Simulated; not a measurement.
**SiCl3 (built on the sites of a database entry of SnI3): phonon inputs changed**

Wanted: the effect of changed and faulty phonon settings on SiCl3 (built on the sites of a database entry of SnI3).

Method: DFT PBE, scalar-relativistic, plane waves, norm-conserving pseudopotentials.

The structure was built from a prototype and need not be the compound's stable phase.

## Step 1: Set-up

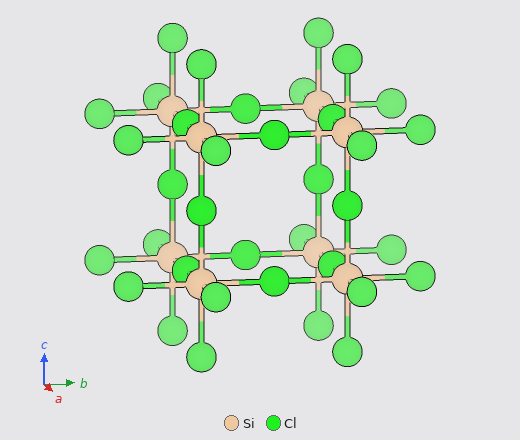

The cell as given, slightly off an axis (silicon light orange, chlorine green). Some periodic images of atoms are drawn too.

## Step 2: Zone-centre response

The cell comes from relaxations at this level that are not shown. The zone centre comes first: it holds the modes that light can see, as far as symmetry allows. No field response is asked, since the mesh shows no gap.

input.yaml reads:

```yaml
crystal:
  lattice:
    - [4.7349396865, 0.0, 0.0]
    - [0.0, 4.7349396865, 0.0]
    - [0.0, 0.0, 4.7349396865]
  atoms:
    - { symbol: Si, position: [0.0, 0.0, 0.0] }
    - { symbol: Cl, position: [0.5, 0.0, 0.0] }
    - { symbol: Cl, position: [0.0, 0.0, 0.5] }
    - { symbol: Cl, position: [0.0, 0.5, 0.0] }
kpoints:
  mp_grid: { grid: [10, 10, 10] }
hamiltonian:
  xc: pbe
  pseudopotentials: { kind: nc }
scf:
  occupations: { method: methfessel_paxton, width: 0.2 }
output:
  eigenvalues: true
phonons:
  method: dfpt
```

On the command line:

```console
dft run input.yaml --threads 4 --pin off --max-ram 14336MiB --backend cpu --events-out ev --progress --plain --runs-dir out
```

Numbers of over 12 decimals in the logs are rounded to 6 here.

The log of the run:

```text
zone centre: on kpoints.mp_grid the ground state, and the responses unless they are solved on pairs of k-points, stand on 216 of the mesh's 1000 k-points, reduced under 8 symmetry operations, with k and −k counted as one. Each operation leaves every solved displacement unchanged or reverses it
Engine: dft, aarch64-unknown-linux-gnu
Pseudopotentials: kind: nc
Pseudopotential: Si, nc, valence charge 4, recommended cutoff 489.804952 eV (normal), Si.nc.paw
Pseudopotential: Cl, nc, valence charge 7, recommended cutoff 789.130201 eV (normal), Cl.nc.paw (PseudoDojo's, or run here from an input of PseudoDojo's: the run reads no file of this project's for it)
Functional definition: PBE
  parameter kappa = 0.804
  parameter beta = 0.066725
  exchange = pbe_x(kappa = kappa, mu = beta*pi^2/3)
  correlation = pbe_c(beta = beta)
Crystal: 4 atoms, lattice volume = 106.156 Å³
Basis set: ecut = 789.130201 eV, 5377 PW (Γ), exchange–correlation on 90×90×90 points (8 copies of the dense FFT grid, shifted against one another)
Bands: 17, of which v1, the nominal top of the filled ones, is band 13 counted from 1 (12 counted from 0)
Symmetry: 48 space group operations
k-points: 216 of 1000 (irreducible under 8 space group operations)
Non-local potential: Si, projectors of the file, l = 0: 2, l = 1: 2, l = 2: 2
Non-local potential: Cl, projectors of the file, l = 0: 2, l = 1: 2, l = 2: 2
Initial density: superposition of atomic densities (chi_scale 0.1, normalization cell, long waves kept (reshape's long-wave potential 0.02 eV rms))
Initial wavefunctions: pseudopotential atomic-orbital guess
Functional: x = pbe(κ = 0.804, μ = 0.219515), c = pbe(β = 0.066725)
SCF iter   1: F=—  HF=-1456.343186 eV  |F-HF|=—  |Δ(HF+E_count)|=         —  Δρ=2.06e-2  dr2=4.44e-1  ethr=3.10e-3  ⟨swp⟩=9.1  Hψ=25764  notcnv=0
preconditioner: auto → Resta (q_TF=auto, 2.144 Å⁻¹)  ε∞=3.4  [insulator: Δε(μ)=0.178 eV  Ē_g=11.630 eV  σ=0.200 eV  W_gap=0.51  n_scr=18 (ndim 8)  ℏωp=18.0 eV  f_vac=0.143  D(μ)=0.53/eV (n_scr^D=0)  ε∞_Penn≈3.4]
SCF iter   2: F=—  HF=-1456.248532 eV  |F-HF|=—  |Δ(HF+E_count)|=   9.47e-2  S|Δr|=    0.00e0  Δρ=1.01e-2  dr2=6.68e-2  ethr=1.77e-3  ⟨swp⟩=2.9  Hψ=7262  notcnv=0
preconditioner: auto → none  [metal: Δε(μ)=0.064 eV  Ē_g=11.456 eV  σ=0.200 eV  W_gap=0.26  n_scr=18 (ndim 8)  ℏωp=18.0 eV  f_vac=0.152  D(μ)=0.55/eV (n_scr^D=0)]
SCF iter   3: F=—  HF=-1456.247328 eV  |F-HF|=—  |Δ(HF+E_count)|=   1.20e-3  S|Δr|=    0.00e0  Δρ=2.00e-3  dr2=3.44e-3  ethr=2.67e-4  ⟨swp⟩=2.4  Hψ=6092  notcnv=0
SCF iter   4: F=—  HF=-1456.247741 eV  |F-HF|=—  |Δ(HF+E_count)|=   4.12e-4  S|Δr|=    0.00e0  Δρ=2.55e-4  dr2=4.12e-5  ethr=1.38e-5  ⟨swp⟩=2.0  Hψ=5888  notcnv=0
SCF iter   5: F=—  HF=-1456.247794 eV  |F-HF|=—  |Δ(HF+E_count)|=   5.33e-5  S|Δr|=    0.00e0  Δρ=6.90e-5  dr2=2.59e-6  ethr=1.65e-7  ⟨swp⟩=2.3  Hψ=6182  notcnv=0
SCF iter   6: F=—  HF=-1456.247772 eV  |F-HF|=—  |Δ(HF+E_count)|=   2.26e-5  S|Δr|=    0.00e0  Δρ=2.94e-6  dr2=6.94e-9  ethr=1.04e-8  ⟨swp⟩=2.2  Hψ=5905  notcnv=0  defer=40
SCF iter   7: F=—  HF=-1456.247772 eV  |F-HF|=—  |Δ(HF+E_count)|=   8.25e-9  S|Δr|=    0.00e0  Δρ=8.42e-7  dr2=7.82e-10  ethr=2.78e-11  ⟨swp⟩=2.8  Hψ=6884  notcnv=0  defer=41
SCF iter   8: F=—  HF=-1456.247772 eV  |F-HF|=—  |Δ(HF+E_count)|=  1.03e-10  S|Δr|=    0.00e0  Δρ=8.97e-8  dr2=1.06e-11  ethr=1.00e-12  ⟨swp⟩=10.1  Hψ=28995  notcnv=0
SCF iter   9: F=-1456.247772 eV  HF=-1456.247772 eV  |F-HF|=4.55e-13  |Δ(HF+E_count)|=  3.41e-12  S|Δr|=    0.00e0  Δρ=1.36e-8  dr2=2.72e-13  ethr=1.00e-12  ⟨swp⟩=6.3  Hψ=17472  notcnv=0
SCF 1 converged in 9 iterations: F = -1456.247772 eV  dr2 = 2.72e-13
DFPT response loops at Γ: preconditioner auto → none (partly filled bands, converged f_vac=0.166); β = 0.50; Broyden in place of MSR1
SCF converged after 9 iterations
Stability not checked: this state was not tested for a lower state beside it, because cold or Methfessel-Paxton smearing, or corrected tetrahedra, fill the levels in a way that the test cannot read (fill_not_monotonic; see scf.lower_state_search)
Free energy (F): -1456.247772 eV
Harris-Foulkes:  -1456.247772 eV  (|F-HF|=4.55e-13)
Internal energy: -1456.251098 eV  (E = F + TS)
E sigma→0 (E₀):  -1456.248603 eV
Entropy (-TS):   0.003326 eV (0.832 meV/atom)
Fermi energy:    2.208242 eV
Step filling:    the computed levels leave a gap of 0.0000 eV = 0.0 smearing widths at the electron count; against every level under it full and every level over it empty, smearing changes F+E_penalty+E_count by +0.645 meV and its σ→0 estimate by -0.186 meV
--- Per-component energies (eV) ---
  E_band       = -104.240889
  E_kinetic    = 495.764640
  E_local      = -1078.907839  (includes V_loc(G=0)·N_el)
  E_nonlocal   = 201.003228
  E_hartree    = 321.116497
  E_xc         = -407.071758
  E_vxc        = -364.333912  (∫ρ·V_xc dr)
  E_ewald      = -988.155865
  E_smearing   = 0.003326  (= −TS)
  E_closure    = -0.000000  (closes the sum)
  Σ components = -1456.247772   (vs F -1456.247772, Δ=0.00e0)
--- Band table (eV; the first three rows and the last of 216) ---
  k-point 0: bands = [... 9 lower, 0.1529, 0.2364, 0.2364, 0.2364, 7.6351, 8.3154, 8.3154, 8.3154]
  k-point 1: bands = [... 9 lower, 0.1330, 0.2171, 0.2171, 0.2708, 7.7575, 8.3358, 8.4505, 8.4505]
  k-point 2: bands = [... 9 lower, 0.0815, 0.2083, 0.2083, 0.4568, 8.0896, 8.3908, 8.6582, 8.8154]
  k-point 215: bands = [... 9 lower, 1.0673, 1.0673, 1.0673, 4.1168, 4.1168, 4.1168, 6.3148, 8.3704]
--- Phonons (Γ-DFPT): 3 representative perturbations + reference, on 216 of 1000 k-points (Σ response iterations 9) ---
  k mesh reduced under 8 symmetry operations, with k and −k counted as one. Each operation leaves every solved displacement unchanged or reverses it
  ASR residual: 2.043e-5 → 0.000e0 eV/Å²; symmetrization residual: 5.941e-6 eV/Å²
  ASR residual per site (eV/Å²): 4.95e-6 2.04e-5 2.04e-5 2.04e-5
  Γ frequencies (cm⁻¹): -258.25 -258.25 -258.25 0.00 0.00 0.00 89.29 89.29 89.29 188.42 188.42 188.42
  non-analytic LO–TO correction: not included (Born effective charges unavailable; polar crystals: no LO–TO splitting at Γ)
```

It took 78 s on 4 threads of Arm Neoverse V1, shared host; peak memory 3.2 GiB; 5.1 min of CPU time.

In the SCF lines HF is the Harris–Foulkes energy and dr2 the Hartree energy of the density residual, in eV; the loop may stop once dr2 is under the threshold and the program's other checks hold. Hψ counts applications of the Hamiltonian.

This step gave:

| Quantity | Value |
| --- | --- |
| volume per atom | 26.54 Å³ |
| gap on the k-mesh | 0 eV |
| sum-rule residual before enforcement | 2.04e-5 eV/Å² |
| point group | m-3m |
| highest optical mode at the zone centre (no LO-TO term) | 188.4 cm⁻¹ |
| lowest optical zone-centre mode | -258.2 cm⁻¹ |

Patterns of degenerate modes are one choice out of their space. The modes at Γ (shares of kinetic energy by element, %) (negative means imaginary):

| mode | frequency (cm⁻¹) | symmetry | Si % | Cl % |
| --- | --- | --- | --- | --- |
| 1 | -258.2 | T1u | 76 | 24 |
| 2 | -258.2 | T1u | 76 | 24 |
| 3 | -258.2 | T1u | 76 | 24 |
| 4 | 0.0 | acoustic | 21 | 79 |
| 5 | 0.0 | acoustic | 21 | 79 |
| 6 | 0.0 | acoustic | 21 | 79 |
| 7 | 89.3 | T2u | 0 | 100 |
| 8 | 89.3 | T2u | 0 | 100 |
| 9 | 89.3 | T2u | 0 | 100 |
| 10 | 188.4 | T1u | 3 | 97 |
| 11 | 188.4 | T1u | 4 | 96 |
| 12 | 188.4 | T1u | 3 | 97 |

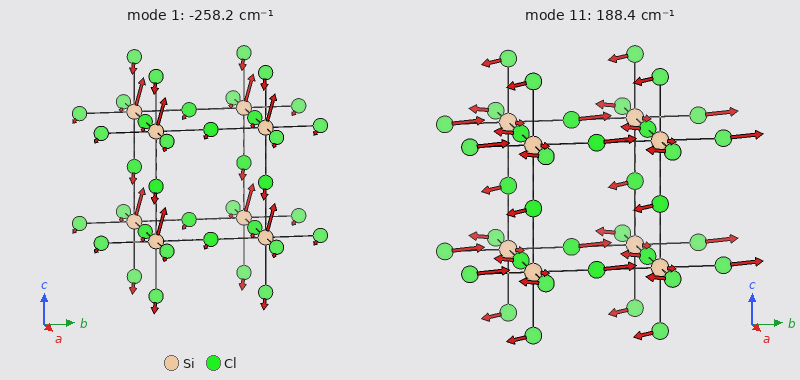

Displacement patterns of modes 1 and 11 at Γ; arrows are exaggerated. Some periodic images of atoms are drawn too.

Before it was imposed, the acoustic sum rule was missed by 2.0e-5 eV/Å². Small misses are needed for a sound result but don't prove that mesh and cutoff are converged. The lowest optical mode is imaginary, 258.2i cm⁻¹, so the energy falls along it.

## Step 3: The dispersion

Stability and thermal properties need the whole zone. Linear response on a 2×2×2 q mesh gives force constants as far as a supercell of that size would.

input.yaml: that of step 2 with these lines changed.

```diff
@@ -21 +21,8 @@
   method: dfpt
+  qmesh: [2, 2, 2]
+  temperatures: { t_max: 1000, t_step: 50 }
+  qpath:
+    path:
+      - [[0.0, 0.0, 0.0], [0.0, 0.5, 0.0], [0.5, 0.5, 0.0], [0.0, 0.0, 0.0], [0.5, 0.5, 0.5], [0.0, 0.5, 0.0]]
+      - [[0.5, 0.5, 0.5], [0.5, 0.5, 0.0]]
+    npoints: 10
```

The log of the run:

```text
[...]
Crystal: 4 atoms, lattice volume = 106.156 Å³
Basis set: ecut = 789.130201 eV, 5377 PW (Γ), exchange–correlation on 90×90×90 points (8 copies of the dense FFT grid, shifted against one another)
Bands: 17, of which v1, the nominal top of the filled ones, is band 13 counted from 1 (12 counted from 0)
Symmetry: 48 space group operations
k-points: 56 of 1000
[...]
SCF iter   1: F=—  HF=-1456.343293 eV  |F-HF|=—  |Δ(HF+E_count)|=         —  Δρ=2.07e-2  dr2=4.44e-1  ethr=3.10e-3  ⟨swp⟩=8.9  Hψ=6651  notcnv=0
[...]
SCF iter   9: F=-1456.247772 eV  HF=-1456.247772 eV  |F-HF|=2.27e-13  |Δ(HF+E_count)|=  4.55e-13  S|Δr|=    0.00e0  Δρ=1.73e-8  dr2=4.22e-13  ethr=1.00e-12  ⟨swp⟩=10.4  Hψ=6122  notcnv=0
SCF 1 converged in 9 iterations: F = -1456.247772 eV  dr2 = 4.22e-13
phonons: the bands overlap, so this run is a metal and interpolates without the dipole-dipole term. If the crystal is really an insulator or semiconductor, its LO-TO splitting is missing
NSCF: frozen V_eff on 56 k-points
WARN: eigensolver did not converge in 4 slots of this pass, the one above among them; of largest residual over every band (k=25): 1 band(s) unlocked (lowest unlocked band 16, counted from 0; max residual 5.93e-2 eV among the unlocked bands, 5.93e-2 eV over every band); of lowest unlocked band (k=5): band 16
[...]
DFPT response loops at q = (0, 0, 0) (fractional): preconditioner auto → none (partly filled bands, converged f_vac=0.166); β = 0.50; Broyden in place of MSR1
[...]
SCF converged after 9 iterations
[...]
Free energy (F): -1456.247772 eV
[...]
Internal energy: -1456.251098 eV  (E = F + TS)
E sigma→0 (E₀):  -1456.248603 eV
Entropy (-TS):   0.003326 eV (0.832 meV/atom)
Fermi energy:    2.208242 eV
[...]
--- Band table (eV; the first three rows and the last of 56) ---
  k-point 0: bands = [... 9 lower, 0.1529, 0.2364, 0.2364, 0.2364, 7.6351, 8.3154, 8.3154, 8.3154]
  k-point 1: bands = [... 9 lower, 0.1330, 0.2171, 0.2171, 0.2708, 7.7575, 8.3358, 8.4505, 8.4505]
  k-point 2: bands = [... 9 lower, 0.0815, 0.2083, 0.2083, 0.4568, 8.0896, 8.3908, 8.6582, 8.8154]
  k-point 55: bands = [... 9 lower, 1.0673, 1.0673, 1.0673, 4.1168, 4.1168, 4.1168, 6.3148, 8.3704]
--- Phonons (Γ-DFPT): 3 representative perturbations + reference (Σ response iterations 7) ---
  ASR residual: 4.292e-5 → 0.000e0 eV/Å²; symmetrization residual: 1.095e-6 eV/Å²
  ASR residual per site (eV/Å²): 4.29e-5 2.37e-5 2.37e-5 2.37e-5
[...]
--- Phonons (arbitrary-q DFPT): 4 irreducible q on the 2×2×2 mesh ---
  q = [0.0000, 0.0000, 0.0000] (star 1, of the zone-centre solve; hermiticity 4.31e-7, symmetrization 1.07e-14): -258.25 -258.25 -258.25 -0.00 0.00 0.00 89.29 89.29 89.29 188.42 188.42 188.42
  q = [0.0000, 0.0000, -0.5000] (star 3, 7 solved perturbations in 1332 linear systems a pass and spin channel, the states on 216 of 1000 k-point pairs; hermiticity 3.23e-7, symmetrization 4.34e-14, the responses' own estimated error 7.6e-5 eV/Å²): -252.59 -252.59 63.09 63.69 63.69 101.89 101.89 111.54 127.77 176.81 176.81 300.35
[...]
sum rule: each row above includes the acoustic sum rule's correction from the zone centre's row sums; it moved no ω² by more than (0.64 cm⁻¹)²
  mesh force constants: q→R imaginary residual 8.37e-47; ASR residual 4.292e-5 → 0.000e0 eV/Å²; symmetrization residual 7.994e-15 eV/Å²
  interpolated dispersion: 62 rows × 12 modes
  density of states and harmonic sums: on the 14×14×14 q-mesh, interpolated from the force constants of a 2×2×2 supercell (no non-analytic term)
  largest difference from the sums on the solved wave vectors: F 4.73e-2 eV, S 4.92e-5 and C_V 1.10e-5 eV/K
  zero-point energy: 0.080869 eV/cell   skipped modes (ω ≤ 0): 336, of them read as no rigid motion or as one in doubt: 333 (2.722e0 modes/cell left out, lowest -258.25 cm⁻¹)   left out of the sums: 2.27e-1 of the cell's modes: C_V's classical limit lies that fraction below 3 k_B per atom; for a crystal, a wire or a layer, F and S can be off by more, and a phonons.interpolated_qmesh denser along its periods is the remedy for the sampling
```

It took 4.6 min on 4 threads; peak memory 2.2 GiB; 18 min of CPU time.

This step gave:

- sum-rule residual before enforcement: 4.29e-5 eV/Å²
- lowest frequency on the path: -258.2 cm⁻¹
- highest frequency on the path or at a solved wavevector: 327.3 cm⁻¹
- lowest mode on the q mesh (acoustic modes at Γ apart): -258.2 cm⁻¹

Frequencies (cm⁻¹) solved at each irreducible wavevector; negative means imaginary. Frequencies by wavevector, by row:

| q in reciprocal lattice units | star | mode 1 | mode 2 | mode 3 | mode 4 | mode 10 | mode 11 | mode 12 |
| --- | --- | --- | --- | --- | --- | --- | --- | --- |
| 0 0 0 | 1 | -258.2 | -258.2 | -258.2 | 0 | 188.4 | 188.4 | 188.4 |
| 0 0 -0.5 | 3 | -252.6 | -252.6 | 63.1 | 63.7 | 176.8 | 176.8 | 300.4 |
| 0 -0.5 -0.5 | 3 | -247.3 | -48.1 | 43 | 96.9 | 162.3 | 318.7 | 318.7 |
| -0.5 -0.5 -0.5 | 1 | -241.3 | -49.7 | -49.7 | -49.7 | 327.3 | 327.3 | 327.3 |

Symmetry leaves 4 wavevectors to solve. The lowest mode among them, the acoustic zeros apart, lies at Γ and is imaginary, 258.2i cm⁻¹, so the energy falls along it.

[end of part 1 of 2]

[Logs are printed without paths, hosts, clocks, repeated set-up lines and the standing remarks that a program may print on its own settings, such as how far it seeks lower states.]

[Hosts, paths, dates, database ids (printed as entryN), source tags and the programs' standing remarks are cut or masked in the printed files.]
